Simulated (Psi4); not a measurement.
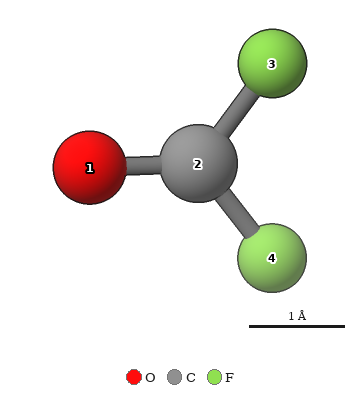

Fig. 1: The input geometry (ball-and-stick view, seen at a tilt; atoms are numbered from 1 in the order of the input). Bond lengths as drawn: C–F 1.32 Å and C–O 1.16 Å.

# Single-point calculation, with input and output: CF$_{2}$O (charge +1)

The run: single-point calculation of CF$_{2}$O, charge +1, multiplicity 2. Method and program: MN15/def2-TZVP, UKS (Psi4 1.11).

The geometry is that of the parent species in another charge or spin state. The geometry comes from this level: GFN2-xTB.

**What the program printed**
```
Psi4 1.11 release

   => Loading Basis Set <=

    Name: DEF2-TZVP
    Role: ORBITAL
    Keyword: BASIS

         ---------------------------------------------------------
                                   SCF
                              UKS Reference
                        1 Threads,   1525 MiB Core
         ---------------------------------------------------------

  ==> Geometry <==

    Molecular point group: c1
    Full point group: C1

    Geometry (in Bohr), charge = 1, multiplicity = 2:

       Center              X                  Y                   Z               Mass
    ------------   -----------------  -----------------  -----------------  -----------------
         O           -2.477980517525    -0.313481476194     0.306670356884    15.994914619570
         C           -0.321236097525    -0.041058556194     0.040200076884    12.000000000000
         F            1.480731152475    -1.572095766194     0.814175206884    18.998403162730
         F            0.808404392475     1.861952343806    -1.097755203116    18.998403162730

  Running in c1 symmetry.

  Rotational constants: A =      0.39857  B =      0.39114  C =      0.19741 [cm^-1]
  Rotational constants: A =  11948.87488  B =  11726.05354  C =   5918.20784 [MHz]
  Nuclear repulsion =  120.047493594272012

  Charge       = 1
  Multiplicity = 2
  Electrons    = 31
  Nalpha       = 16
  Nbeta        = 15

  ==> Algorithm <==

  SCF Algorithm Type is DIRECT.
  DIIS enabled.
  MOM disabled.
  Fractional occupation disabled.
  Guess Type is SAD.
  Energy threshold   = 1.00e-06
  Density threshold  = 1.00e-06
  Integral threshold = 1.00e-05

  ==> Primary Basis <==

  Basis Set: DEF2-TZVP
    Blend: DEF2-TZVP
    Number of shells: 44
    Number of basis functions: 124
    Number of Cartesian functions: 144
    Spherical Harmonics?: true
    Max angular momentum: 3

  ==> DFT Potential <==

   => LibXC <=

    Version 7.1.2

   => Composite Functional: MN15 <=

   MN15 Hybrid Meta-GGA Exchange-Correlation Functional

    Deriv               =              1
    GGA                 =           TRUE
    Meta                =           TRUE

    Exchange Hybrid     =           TRUE
    MP2 Hybrid          =          FALSE

   => Exchange Functionals <=

    1.0000   XC_HYB_MGGA_X_MN15

   => Exact (HF) Exchange <=

    0.4400               HF

   => Correlation Functionals <=

    1.0000   XC_MGGA_C_MN15

   => LibXC Density Thresholds  <==

    XC_MGGA_C_MN15:  1.00E-15
    XC_HYB_MGGA_X_MN15:  1.00E-15

   => Molecular Quadrature <=

    Radial Scheme          =       TREUTLER
    Pruning Scheme         =           NONE
    Nuclear Scheme         =       TREUTLER

    Blocking Scheme        =         OCTREE
    BS radius alpha        =              1
    Pruning alpha          =              1
    Radial Points          =             99
    Spherical Points       =            590
    Total Points           =         225836
    Total Blocks           =           1712
    Max Points             =            256
    Max Functions          =            121
    Weights Tolerance      =       1.00E-15

   => Loading Basis Set <=

    Name: (DEF2-TZVP AUX)
    Role: JKFIT
    Keyword: DF_BASIS_SCF

  Starting with a DF guess...

  ==> Integral Setup <==

  DFHelper Memory: AOs need 0.036 GiB; user supplied 0.036 GiB.
  SCF_SUBTYPE=INCORE selected. In-core MEM_DF algorithm will be used.
  Using in-core AOs.

  ==> MemDFJK: Density-Fitted J/K Matrices <==

    J tasked:                   Yes
    K tasked:                   Yes
    wK tasked:                   No
    Memory [MiB]:                36
    Algorithm:                 Core
    Schwarz Cutoff:           1E-05
    Mask sparsity (%):       8.3767
    Fitting Condition:        1E-10

   => Auxiliary Basis Set <=

  Basis Set: (DEF2-TZVP AUX)
    Blend: DEF2-UNIVERSAL-JKFIT
    Number of shells: 100
    Number of basis functions: 306
    Number of Cartesian functions: 368
    Spherical Harmonics?: true
    Max angular momentum: 4

  Cached 50.0% of DFT collocation blocks in 0.815 [GiB].

  Minimum eigenvalue in the overlap matrix is 1.0472573019E-03.
  Reciprocal condition number of the overlap matrix is 1.8267324719E-04.
    Using symmetric orthogonalization.

  ==> Pre-Iterations <==

  SCF Guess: Superposition of Atomic Densities via on-the-fly atomic UHF (no occupation information).

   -------------------------
    Irrep   Nso     Nmo
   -------------------------
     A        124     124
   -------------------------
    Total     124     124
   -------------------------

  ==> Iterations <==

                           Total Energy        Delta E     RMS |[F,P]|

   @DF-UKS iter SAD:  -312.53542688634900   -3.12535e+02   0.00000e+00
   @DF-UKS iter   1:  -312.26007052181762    2.75356e-01   4.14097e-03 DIIS/ADIIS
   @DF-UKS iter   2:  -312.04666153394572    2.13409e-01   7.67564e-03 DIIS/ADIIS
   @DF-UKS iter   3:  -312.36787290892039   -3.21211e-01   9.75775e-04 DIIS/ADIIS
   @DF-UKS iter   4:  -312.37264133562002   -4.76843e-03   1.00390e-03 DIIS/ADIIS
   @DF-UKS iter   5:  -312.37908563792718   -6.44430e-03   2.98603e-04 DIIS/ADIIS
   @DF-UKS iter   6:  -312.38136468904332   -2.27905e-03   9.43990e-05 DIIS
   @DF-UKS iter   7:  -312.38188803451374   -5.23345e-04   3.87000e-05 DIIS
   @DF-UKS iter   8:  -312.38192107567443   -3.30412e-05   1.60732e-05 DIIS
   @DF-UKS iter   9:  -312.38192568876360   -4.61309e-06   5.53131e-06 DIIS
   @DF-UKS iter  10:  -312.38192582773746   -1.38974e-07   2.17239e-06 DIIS
   @DF-UKS iter  11:  -312.38192585724579   -2.95083e-08   2.24583e-07 DIIS

  DF guess converged.

  ==> DirectJK: Integral-Direct J/K Matrices <==

    J tasked:                  Yes
    K tasked:                  Yes
    wK tasked:                  No
    Integrals threads:           1
    Screening Type:           CSAM
    Screening Cutoff:        1E-05
    Incremental Fock:           No

   @UKS iter  12:  -312.38192388571292   -3.12382e+02   3.58006e-05 DIIS
   @UKS iter  13:  -312.38192527335508   -1.38764e-06   1.51609e-06 DIIS
   @UKS iter  14:  -312.38192527192575    1.42933e-09   1.15335e-06 DIIS
   @UKS iter  15:  -312.38192527621828   -4.29253e-09   5.54622e-07 DIIS
  Energy and wave function converged.

  ==> Post-Iterations <==

   Electrons on quadrature grid:
      Nalpha   =   15.9999999292 ; deviation = -7.082e-08
      Nbeta    =   14.9999999284 ; deviation = -7.163e-08
      Ntotal   =   30.9999998576 ; deviation = -1.424e-07

   @Spin Contamination Metric:   4.569637180E-03
   @S^2 Expected:                7.500000000E-01
   @S^2 Observed:                7.545696372E-01
   @S   Expected:                5.000000000E-01
   @S   Observed:                5.000000000E-01

    Orbital Energies [Eh]
    ---------------------

    Alpha Occupied:

       1A    -24.681580     2A    -24.681495     3A    -19.350102
       4A    -10.679786     5A     -1.705890     6A     -1.614044
       7A     -1.600603     8A     -1.058374     9A     -1.021599
      10A     -0.991036    11A     -0.979308    12A     -0.873062
      13A     -0.867784    14A     -0.842391    15A     -0.838993
      16A     -0.813934

    Alpha Virtual:

      17A     -0.336156    18A     -0.194815    19A     -0.079105
      20A     -0.028643    21A      0.007898    22A      0.018999
      23A      0.020761    24A      0.172462    25A      0.209109
      26A      0.243691    27A      0.249351    28A      0.294839
      29A      0.330190    30A      0.362919    31A      0.376835
      32A      0.448975    33A      0.452430    34A      0.480585
      35A      0.506563    36A      0.538202    37A      0.590917
      38A      0.680910    39A      0.701009    40A      0.886104
      41A      0.893779    42A      0.993225    43A      1.088073
      44A      1.138594    45A      1.160419    46A      1.406277
      47A      1.425369    48A      1.508413    49A      1.528179
      50A      1.626689    51A      1.726367    52A      1.731479
      53A      1.871334    54A      1.934028    55A      1.934722
      56A      1.984706    57A      1.987978    58A      2.014693
      59A      2.094669    60A      2.283466    61A      2.300432
      62A      2.455819    63A      2.486698    64A      2.538327
      65A      2.604531    66A      2.611121    67A      2.674829
      68A      2.681619    69A      2.688028    70A      2.720160
      71A      2.776010    72A      2.930260    73A      3.001356
      74A      3.115506    75A      3.240708    76A      3.291763
      77A      3.301824    78A      3.348290    79A      3.450984
      80A      3.531437    81A      3.618447    82A      3.896983
      83A      4.418636    84A      4.461919    85A      4.582322
      86A      4.786658    87A      4.999951    88A      5.141255
      89A      5.526949    90A      5.593070    91A      5.654375
      92A      5.761683    93A      5.762256    94A      6.087708
      95A      6.153296    96A      6.366770    97A      6.377324
      98A      6.387432    99A      6.392163   100A      6.396418
     101A      6.397392   102A      6.513228   103A      6.540598
     104A      6.629029   105A      6.705328   106A      6.757533
     107A      6.881609   108A      6.972428   109A      7.005209
     110A      7.507362   111A      7.754179   112A      7.822607
     113A      7.836278   114A      7.880079   115A      8.199754
     116A      8.202674   117A      8.297877   118A      8.368144
     119A      8.421298   120A      8.463900   121A     21.960967
     122A     41.491778   123A     54.368669   124A     54.472466

    Beta Occupied:

       1A    -24.678986     2A    -24.678896     3A    -19.335648
       4A    -10.681238     5A     -1.695203     6A     -1.608352
       7A     -1.554065     8A     -1.046555     9A     -0.977934
      10A     -0.970680    11A     -0.964573    12A     -0.852861
      13A     -0.835715    14A     -0.822777    15A     -0.814564

    Beta Virtual:

      16A     -0.582377    17A     -0.335859    18A     -0.192514
      19A     -0.052682    20A     -0.024444    21A      0.007083
      22A      0.023769    23A      0.025008    24A      0.174480
      25A      0.208954    26A      0.254682    27A      0.274700
      28A      0.296422    29A      0.331011    30A      0.380668
      31A      0.390840    32A      0.451119    33A      0.459058
      34A      0.481250    35A      0.508662    36A      0.538851
      37A      0.594225    38A      0.685811    39A      0.705423
      40A      0.896486    41A      0.900016    42A      0.983836
      43A      1.096971    44A      1.165284    45A      1.204843
      46A      1.408701    47A      1.420822    48A      1.535220
      49A      1.559392    50A      1.627682    51A      1.726661
      52A      1.731569    53A      1.897877    54A      1.940847
      55A      1.941930    56A      1.984195    57A      1.995198
      58A      2.049028    59A      2.092429    60A      2.286731
      61A      2.299176    62A      2.439701    63A      2.477495
      64A      2.539210    65A      2.606372    66A      2.649513
      67A      2.674896    68A      2.678526    69A      2.712540
      70A      2.732939    71A      2.784616    72A      2.936480
      73A      3.023688    74A      3.106242    75A      3.234502
      76A      3.290513    77A      3.300310    78A      3.342778
      79A      3.452905    80A      3.535259    81A      3.620395
      82A      3.897932    83A      4.426959    84A      4.524331
      85A      4.672935    86A      4.818047    87A      5.029111
      88A      5.181922    89A      5.476060    90A      5.621988
      91A      5.726889    92A      5.729961    93A      5.878964
      94A      6.122035    95A      6.151144    96A      6.352451
      97A      6.379613    98A      6.389633    99A      6.392464
     100A      6.398054   101A      6.400232   102A      6.521771
     103A      6.536397   104A      6.627196   105A      6.705809
     106A      6.757700   107A      6.883822   108A      6.980748
     109A      7.005490   110A      7.517026   111A      7.756814
     112A      7.826499   113A      7.841416   114A      7.882425
     115A      8.201344   116A      8.206567   117A      8.304938
     118A      8.376594   119A      8.430835   120A      8.469147
     121A     21.953345   122A     41.546479   123A     54.377088
     124A     54.480947

    Final Occupation by Irrep:
              A
    DOCC [    15 ]
    SOCC [     1 ]
    NA   [    16 ]
    NB   [    15 ]

  @UKS Final Energy:  -312.38192527621828

   => Energetics <=

    Nuclear Repulsion Energy =            120.0474935942720123
    One-Electron Energy =                -659.8026435980740416
    Two-Electron Energy =                 247.0417446976392171
    DFT Exchange-Correlation Energy =     -19.6685199700554989
    Empirical Dispersion Energy =           0.0000000000000000
    VV10 Nonlocal Energy =                  0.0000000000000000
    Total Energy =                       -312.3819252762182828

  UHF NO Occupations:
  HONO-2 :   14  A 1.9990999
  HONO-1 :   15  A 1.9990662
  HONO-0 :   16  A 1.0000000
  LUNO+0 :   17  A 0.0009338
  LUNO+1 :   18  A 0.0009001
  LUNO+2 :   19  A 0.0001954
  LUNO+3 :   20  A 0.0001757

Computation Completed

Properties will be evaluated at   0.000000,   0.000000,   0.000000 [a0]

Properties computed using the SCF density matrix

 Multipole Moments:

 ------------------------------------------------------------------------------------
     Multipole            Electronic (a.u.)      Nuclear  (a.u.)        Total (a.u.)
 ------------------------------------------------------------------------------------

 L = 1.  Multiply by 2.5417464519 to convert [e a0] to [Debye]
 Dipole X            :          0.5231165           -1.1490408           -0.6259244
 Dipole Y            :          0.0656757           -0.1454939           -0.0798183
 Dipole Z            :         -0.0643303            0.1423434            0.0780130
 Magnitude           :                                                    0.6357974

 ------------------------------------------------------------------------------------

	total time  =         32 seconds =       0.53 minutes

    Psi4 run time: 0:00:32.45
```

This output came from the following input.

**Input file (calc.dat)**
```
memory 1.6 GB

molecule mol {
  1 2
  O     -2.35046025    -0.29731061     0.29084775
  C     -0.19371583    -0.02488769     0.02437747
  F      1.60825142    -1.55592490     0.79835260
  F      0.93592466     1.87812321    -1.11357781
  units au
  symmetry c1
}

set {
  basis def2-TZVP
  reference uks
  puream true
  scf_type direct
  dft_radial_points 99
  dft_spherical_points 590
  ints_tolerance 1e-05
  maxiter 150
}

e, wfn = energy("mn15", return_wfn=True)
```

Command:
```bash
psi4 -n 1 calc.dat calc.out
```

**Results in brief**

```json
{"quantity": "outcome", "value": "converged"}
{"quantity": "total energy", "value": "−312.381925 hartree"}
{"quantity": "basis functions", "value": "124"}
{"quantity": "⟨S²⟩", "value": "0.755"}
{"quantity": "hardware", "value": "1 thread of Intel Xeon (Granite Rapids), 192 GiB of memory available, shared host"}
{"quantity": "wall time", "value": "33 s"}
{"quantity": "peak memory", "value": "1.1 GiB"}
```

Settings noted for this run: ints_tolerance set to 1e-05 (from 0.0001); partner set to cation (from base). These settings are looser than, or depart from, a standard set-up, so the numbers are not reference values for this system.
